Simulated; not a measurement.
## Molecular dynamics of C3H7AlFNO (part 3 of 3)

Continued. System: C3H7AlFNO. Method: RKS PBE/STO-3G. It belongs to a series of runs on one base structure; here: dynamics from the highest image of the converged band.

Geometry of the input (Å):
```
C  -0.4163  -1.2048  1.4117
C  0.2313  -0.8829  0.0139
F  1.6505  -0.9113  0.1051
N  -0.1222  0.5010  -0.4895
Al 0.9852  1.8029  0.0721
C  -0.8583  0.4820  -1.7372
O  -1.3173  -0.5613  -2.2871
H  -0.1399  -2.2267  1.7329
H  -1.5173  -1.1428  1.3293
H  -0.0701  -0.4840  2.1762
H  -0.1618  -1.5997  -0.7716
H  1.7067  1.6097  1.3811
H  0.9954  3.0521  -0.7728
H  -0.9787  1.5364  -2.1353
```

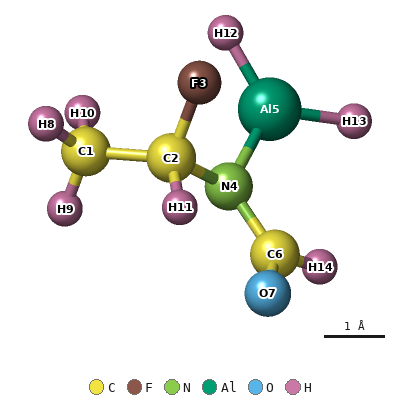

Figure 1. The geometry at step 114 of the log (ball-and-stick view, seen at a tilt; atoms are numbered from 1 in the order of the input).

**Trajectory as extended XYZ, continued**
```
14
Properties=species:S:1:pos:R:3:forces:R:3 step=14 time_fs=7.0 energy=-15856.06193 temperature=106.5
C    -0.4197   -1.1804    1.4341    0.7070  -3.0832  -0.7163
C     0.2432   -0.9007    0.0244   -0.6703   1.4889   0.3346
F     1.6397   -0.9121    0.0978    0.7247  -0.3209   0.1205
N    -0.1265    0.5065   -0.4868    0.1298  -0.7673   0.4508
Al    0.9802    1.8157    0.0749    0.2071  -0.6584  -0.2381
C    -0.8757    0.4634   -1.7120    0.2064   0.8685   0.1226
O    -1.3000   -0.5554   -2.3239   -0.0475  -0.2040   0.0715
H    -0.1243   -2.2735    1.7159   -0.3346   1.8681  -0.1616
H    -1.5295   -1.2136    1.3267    0.3730   0.6761   0.3383
H     0.0206   -0.4849    2.1589   -0.4781   0.2620   0.4799
H    -0.1546   -1.5655   -0.7682   -0.3202  -0.7794  -0.4691
H     1.7597    1.3995    1.3101   -0.1291   0.4866  -0.0656
H     1.0988    2.9826   -0.8786   -0.0488   0.1212   0.2842
H    -1.0082    1.5465   -2.0079   -0.3192   0.0418  -0.5516
14
Properties=species:S:1:pos:R:3:forces:R:3 step=29 time_fs=14.5 energy=-15856.10574 temperature=133.9
C    -0.4006   -1.1969    1.4336   -0.1627   0.6977   0.7339
C     0.2253   -0.8837    0.0296    0.0262  -0.8488  -0.5107
F     1.6439   -0.9206    0.0929    0.0311  -0.1956   0.0270
N    -0.1282    0.4908   -0.4704   -0.3605   0.4210  -0.1448
Al    0.9777    1.8169    0.0728    0.1711  -0.4757  -0.8112
C    -0.8925    0.4736   -1.6914   -0.7470  -0.3774  -1.4640
O    -1.2806   -0.5514   -2.3566    0.4512   0.5898   1.0081
H    -0.0931   -2.1918    1.7966   -0.3173  -0.2339  -0.1381
H    -1.4934   -1.0481    1.4241   -0.2571  -0.7210  -0.4431
H    -0.1047   -0.4715    2.2120    0.7016   0.1892  -0.1193
H    -0.1791   -1.6499   -0.7533    0.2705   0.8190   0.5966
H     1.7801    1.3958    1.2551    0.1420   0.3170   0.5047
H     1.1868    2.9841   -0.8826   -0.2591  -0.0918   0.3645
H    -1.1453    1.5266   -2.0580    0.3099  -0.0894   0.3964
14
Properties=species:S:1:pos:R:3:forces:R:3 step=43 time_fs=21.5 energy=-15856.19453 temperature=191.4
C    -0.3885   -1.1934    1.4567   -0.6073   2.4819  -0.3033
C     0.2156   -0.8765    0.0343    0.7223  -0.8279   0.2754
F     1.6502   -0.9336    0.0890   -0.4234   0.0339  -0.0674
N    -0.1417    0.4864   -0.4596   -0.6552   0.5822  -0.6918
Al    0.9800    1.8059    0.0630    0.5557  -0.6545   0.5812
C    -0.9267    0.4750   -1.7128    0.8608   1.1243   1.0400
O    -1.2529   -0.5374   -2.3639   -0.4216  -1.1085  -0.4240
H    -0.1666   -2.1671    1.8123    0.7553  -1.8399   0.4782
H    -1.4899   -1.1245    1.3759   -0.0065   0.1599   0.0940
H    -0.0218   -0.4300    2.1906   -0.2605  -0.4477  -0.2629
H    -0.1992   -1.6253   -0.7064    0.0589   0.0923  -0.1500
H     1.7988    1.5679    1.3371   -0.4119   0.0897  -0.3445
H     1.1620    3.0211   -0.7873   -0.2390   0.2355  -0.2399
H    -1.1854    1.5388   -2.0047    0.0724   0.0789   0.0150
14
Properties=species:S:1:pos:R:3:forces:R:3 step=57 time_fs=28.5 energy=-15856.13387 temperature=152.3
C    -0.3888   -1.1704    1.4787    0.5185  -1.6815  -0.5479
C     0.2288   -0.8946    0.0461   -0.1180   0.9877   0.2107
F     1.6478   -0.9458    0.0838   -0.0850   0.2085  -0.0097
N    -0.1726    0.4995   -0.4668    0.4699  -0.1004   0.4717
Al    0.9892    1.7873    0.0571   -0.4314   0.8130  -0.5101
C    -0.9358    0.5040   -1.7086    0.5026  -1.0533   0.0606
O    -1.2334   -0.5435   -2.3754   -0.0746   0.8791   0.4894
H    -0.1131   -2.2370    1.7947   -0.1414   1.3310  -0.2075
H    -1.4952   -1.1647    1.3574    0.2565   0.4838   0.4647
H     0.0409   -0.4352    2.1908   -0.5624  -0.1230   0.1294
H    -0.1955   -1.5738   -0.7156   -0.2756  -0.8409  -0.5693
H     1.7020    1.7575    1.3647    0.1982  -0.4164   0.3687
H     1.0200    3.0960   -0.7427   -0.0881  -0.5708   0.0292
H    -1.1889    1.5762   -1.9443   -0.1692   0.0833  -0.3798
14
Properties=species:S:1:pos:R:3:forces:R:3 step=71 time_fs=35.5 energy=-15856.05682 temperature=103.0
C    -0.3780   -1.1683    1.4752    0.4788  -1.2742   0.2763
C     0.2291   -0.8968    0.0473   -1.1240   0.1097  -1.1260
F     1.6426   -0.9529    0.0785    0.0691   0.3662   0.0383
N    -0.1899    0.5095   -0.4607    0.8534  -0.5767   0.7401
Al    0.9931    1.7777    0.0493   -0.5044   0.1533   0.8436
C    -0.9267    0.5092   -1.7015   -0.1340  -0.4791  -0.7973
O    -1.2175   -0.5320   -2.3763   -0.0452   0.4353   0.4257
H    -0.0132   -2.1939    1.8100   -0.8852   0.8989  -0.2562
H    -1.4722   -1.0476    1.4890   -0.3020  -0.7119  -0.4526
H    -0.0707   -0.4613    2.2449    0.8843   0.6672   0.2011
H    -0.1904   -1.6463   -0.7484    0.2869   0.7288   0.8496
H     1.6312    1.7788    1.4423   -0.0161  -0.3473  -0.5394
H     0.8533    3.0275   -0.7479    0.2055   0.3281  -0.3993
H    -1.2281    1.5716   -2.0041    0.2329  -0.2983   0.1960
14
Properties=species:S:1:pos:R:3:forces:R:3 step=86 time_fs=43.0 energy=-15856.13641 temperature=153.8
C    -0.3604   -1.1663    1.4837   -0.3973   1.0526  -0.4824
C     0.2007   -0.8761    0.0316    0.3977  -0.8482   0.6217
F     1.6375   -0.9506    0.0732   -0.3930   0.3853  -0.1330
N    -0.1822    0.5005   -0.4331   -0.2137  -0.2914  -0.5997
Al    0.9857    1.7743    0.0488   -0.9267   0.7449  -0.7366
C    -0.9130    0.4967   -1.7117    0.6593   1.2953   1.0086
O    -1.2047   -0.5146   -2.3694   -0.5520  -1.5975  -0.8327
H    -0.1102   -2.1471    1.8370    0.8259  -1.3083   0.3160
H    -1.4617   -1.1624    1.4690   -0.2048   0.4872  -0.0469
H     0.0351   -0.4104    2.1883   -0.2094  -0.0354   0.0508
H    -0.1999   -1.6615   -0.6820   -0.0825   0.3556  -0.1456
H     1.6100    1.6385    1.3897    0.4580   0.0038   0.3301
H     0.7827    2.9968   -0.8695    0.4690  -0.4110   0.4836
H    -1.1966    1.5488   -2.0196    0.1693   0.1671   0.1661
14
Properties=species:S:1:pos:R:3:forces:R:3 step=100 time_fs=50.0 energy=-15856.17002 temperature=175.6
C    -0.3524   -1.1664    1.4899   -0.1128   1.0969  -0.3036
C     0.1875   -0.8810    0.0381    0.9754  -0.0841   0.9288
F     1.6242   -0.9394    0.0650   -0.3480   0.0205  -0.2238
N    -0.1789    0.4840   -0.4226   -0.3817   0.5663  -0.4431
Al    0.9664    1.7780    0.0455    0.2924  -0.7320   0.9906
C    -0.8809    0.5149   -1.6964   -0.1674  -1.6614  -0.5983
O    -1.2049   -0.5295   -2.3779    0.2470   1.4515   0.9217
H    -0.0452   -2.1577    1.8332    0.2257  -0.4399   0.1944
H    -1.4673   -1.1365    1.4235    0.4285   0.2168   0.4746
H     0.0932   -0.3644    2.1522   -0.7834  -0.7627  -0.2098
H    -0.2553   -1.5713   -0.6999   -0.2665  -0.7870  -0.7255
H     1.7298    1.5138    1.3502   -0.1813   0.3520  -0.4937
H     0.9047    2.9298   -0.8785    0.1446   0.6703  -0.2627
H    -1.0939    1.5871   -1.9689   -0.0723   0.0929  -0.2494
14
Properties=species:S:1:pos:R:3:forces:R:3 step=114 time_fs=57.0 energy=-15856.07863 temperature=117.2
C    -0.3449   -1.1626    1.4812    0.2663  -1.2370   1.1990
C     0.1956   -0.9059    0.0556   -0.7791   0.3045  -1.4580
F     1.6038   -0.9275    0.0520    0.4964  -0.3174  -0.0718
N    -0.1872    0.4820   -0.4256   -0.1102   0.1209   0.2567
Al    0.9491    1.7771    0.0495    0.5497   0.7362  -0.8454
C    -0.8524    0.4949   -1.6975   -0.0389   0.7171  -0.2746
O    -1.2015   -0.5161   -2.3673   -0.1529  -0.2604   0.0194
H     0.0586   -2.1749    1.8448   -1.0497   1.1594  -0.3414
H    -1.4426   -1.0465    1.5322   -0.1711  -0.8182  -0.3296
H    -0.0127   -0.4031    2.2050    0.7113   0.2682  -0.0357
H    -0.2877   -1.5722   -0.7788    0.5466   0.2205   0.9835
H     1.8367    1.5133    1.2101    0.1425   0.0286   0.5603
H     1.0974    3.0010   -0.8836   -0.3174  -0.5541   0.5015
H    -1.0019    1.5890   -1.9987   -0.0936  -0.3682  -0.1637
14
Properties=species:S:1:pos:R:3:forces:R:3 step=129 time_fs=64.5 energy=-15856.09352 temperature=126.3
C    -0.3425   -1.1606    1.5047    0.0574  -2.0787  -0.3996
C     0.1882   -0.9072    0.0461   -0.3915  -0.1592   0.2344
F     1.5946   -0.9223    0.0359    0.6907  -0.1223   0.0104
N    -0.2009    0.4855   -0.4217   -0.0394  -0.0580   0.1618
Al    0.9443    1.7819    0.0486    1.2381  -0.6271   0.8773
C    -0.8234    0.4911   -1.7108   -0.2412   0.8946  -0.5820
O    -1.2033   -0.5104   -2.3552   -0.3805  -1.1883  -0.4506
H    -0.0546   -2.1787    1.8738    0.4309   0.4827  -0.2865
H    -1.4334   -1.2212    1.5312   -0.5790   0.7230  -0.0848
H     0.0711   -0.4231    2.1737    0.1007   0.8277   0.7934
H    -0.2284   -1.6801   -0.6832   -0.0855   0.4650   0.0929
H     1.9172    1.5546    1.2037   -0.5386  -0.0340  -0.0558
H     1.1614    2.9805   -0.7785   -0.3697   0.6709  -0.6095
H    -0.9487    1.5440   -2.1152    0.1073   0.2038   0.2986
14
Properties=species:S:1:pos:R:3:forces:R:3 step=143 time_fs=71.5 energy=-15856.17909 temperature=181.7
C    -0.3457   -1.1891    1.5318   -0.2250   2.0574  -0.9638
C     0.1709   -0.9038    0.0492    0.8323   0.7229   1.5469
F     1.6017   -0.9211    0.0208   -0.1301  -0.0166   0.0035
N    -0.2153    0.4879   -0.4134    0.0356   0.2073  -0.3372
Al    0.9590    1.7834    0.0543    0.2142   0.4885  -0.5412
C    -0.8057    0.5149   -1.7435   -0.4575  -1.5359  -0.2859
O    -1.2141   -0.5327   -2.3548    0.2674   1.0840   0.3281
H     0.0037   -2.1494    1.8566    0.3548  -1.2948   0.4865
H    -1.4614   -1.1611    1.4886    0.4558   0.0123   0.3760
H     0.0758   -0.3863    2.1973   -0.5448  -0.5633  -0.2094
H    -0.2401   -1.6686   -0.6208   -0.5800  -0.5440  -1.0433
H     1.8214    1.5742    1.2558    0.0643  -0.0416   0.3446
H     1.0305    3.0663   -0.8094   -0.2186  -0.7130   0.3760
H    -0.8701    1.5747   -2.1230   -0.0682   0.1369  -0.0807
14
Properties=species:S:1:pos:R:3:forces:R:3 step=157 time_fs=78.5 energy=-15856.10901 temperature=136.4
C    -0.3408   -1.2019    1.5314   -0.1674   1.2595   0.9346
C     0.1679   -0.8969    0.0804   -0.2790   0.1316  -1.3916
F     1.6062   -0.9206    0.0062   -0.5930  -0.0549   0.1471
N    -0.2269    0.4971   -0.4144    0.4917   0.2939  -0.2475
Al    0.9785    1.7866    0.0576   -0.5582  -1.0711   0.7038
C    -0.8009    0.5016   -1.7822    0.6282   0.4940   1.6831
O    -1.2210   -0.5346   -2.3503   -0.3111  -0.3910  -0.6538
H     0.0538   -2.1839    1.8759   -0.5154   0.1291  -0.0338
H    -1.4540   -1.0975    1.5624    0.3508  -0.8336  -0.2395
H    -0.0265   -0.4063    2.2772    0.3381  -0.6727  -0.7841
H    -0.3296   -1.5967   -0.7139    0.6115   0.3783   0.8532
H     1.7056    1.5874    1.3837   -0.0304   0.1613  -0.3947
H     0.8120    2.9963   -0.7791    0.2351   0.5981  -0.3382
H    -0.8171    1.5870   -2.1378   -0.2009  -0.4225  -0.2386
14
Properties=species:S:1:pos:R:3:forces:R:3 step=171 time_fs=85.5 energy=-15856.06451 temperature=107.8
C    -0.3394   -1.1891    1.5398    0.3075  -2.4374  -0.4375
C     0.1668   -0.8720    0.0847   -0.2218  -0.1214  -0.7585
F     1.5977   -0.9208   -0.0049   -0.2920   0.1802   0.2608
N    -0.2229    0.5160   -0.4225    0.6355   0.0284   0.2302
Al    0.9873    1.7791    0.0657   -1.2025   0.5015  -0.4720
C    -0.7808    0.4881   -1.7698   -0.4546  -0.3272  -0.3170
O    -1.2332   -0.5408   -2.3584    0.2054  -0.0826   0.3018
H    -0.0410   -2.2301    1.8895    0.4140   0.9990  -0.5927
H    -1.4260   -1.2904    1.5608   -0.6934   0.8156  -0.0688
H     0.0498   -0.4797    2.2488    0.1103   0.9324   0.8636
H    -0.3102   -1.5621   -0.6814    0.0734  -0.1937   0.1737
H     1.6117    1.6554    1.4220    0.3402  -0.0285   0.0690
H     0.7138    3.0287   -0.7930    0.6002  -0.3962   0.3485
H    -0.8340    1.5161   -2.2465    0.1776   0.1298   0.3988
14
Properties=species:S:1:pos:R:3:forces:R:3 step=186 time_fs=93.0 energy=-15856.17224 temperature=176.8
C    -0.3392   -1.2026    1.5467    0.3329   0.1151  -1.3767
C     0.1590   -0.8492    0.0652    0.4633   0.2486   1.5330
F     1.5814   -0.9165   -0.0100    0.2663   0.2502   0.2174
N    -0.1991    0.5328   -0.4263   -0.3732  -1.1952  -0.3494
Al    0.9780    1.7753    0.0728    0.0136   0.3638   0.5671
C    -0.7746    0.4654   -1.7630   -0.3659   0.1813  -0.4014
O    -1.2409   -0.5510   -2.3597    0.2567   0.0327   0.4693
H     0.0846   -2.1960    1.7783   -0.3184  -0.1181   0.2222
H    -1.4437   -1.2010    1.5333    0.0206  -0.2074   0.2170
H     0.0364   -0.4760    2.2657    0.1484   0.4662   0.4774
H    -0.2706   -1.6052   -0.6011   -0.7065  -0.6085  -1.0464
H     1.6431    1.7119    1.4266    0.0868  -0.2117  -0.1040
H     0.8689    3.0152   -0.7448    0.2005   0.3230  -0.3500
H    -0.7881    1.4974   -2.2088   -0.0251   0.3599  -0.0756
14
Properties=species:S:1:pos:R:3:forces:R:3 step=200 time_fs=100.0 energy=-15856.14019 temperature=156.8
C    -0.3231   -1.2034    1.5226   -0.8153   2.3463   0.8971
C     0.1525   -0.8468    0.0719   -0.3274  -1.0782  -0.6678
F     1.5715   -0.9066   -0.0090    0.4060  -0.0351   0.1774
N    -0.1866    0.5142   -0.4393   -0.6061  -0.2160  -0.3281
Al    0.9680    1.7812    0.0854    0.6131   0.7549  -0.1012
C    -0.7820    0.4602   -1.7732    0.3033   1.0793   0.5130
O    -1.2414   -0.5610   -2.3484   -0.0443  -0.1696  -0.0477
H     0.0966   -2.1753    1.7536   -0.0589  -0.9122   0.4944
H    -1.4464   -1.1584    1.5745    0.6702  -0.6280  -0.2070
H     0.0022   -0.4431    2.3155    0.1053  -0.8828  -1.0846
H    -0.3390   -1.6023   -0.6724    0.4427   0.7387   0.6040
H     1.7215    1.6718    1.3928   -0.1870  -0.1911  -0.0329
H     1.1115    3.0399   -0.7808   -0.2050  -0.5179   0.1601
H    -0.7556    1.5320   -2.1592   -0.2966  -0.2883  -0.3767
```

**Summary**

- outcome: finished
- mean temperature over the second half: 147 K
- trajectory: 200 steps, 100 fs
- ensemble: nve
- temperature in the input: 300.0 K
- time step: 0.5 fs
- potential energy (last step): −15856.1402 eV
- mean-field energy (last step): −15856.1402 eV
- largest force (length of the vector) (last step): 2.641 eV/Å
- wall time: 13 min
- peak memory: 0.1 GiB

**Remarks**

So short a trajectory is not equilibrated.

Hardware used: one thread of Arm Neoverse V1. The host was shared, and the program was a development build.
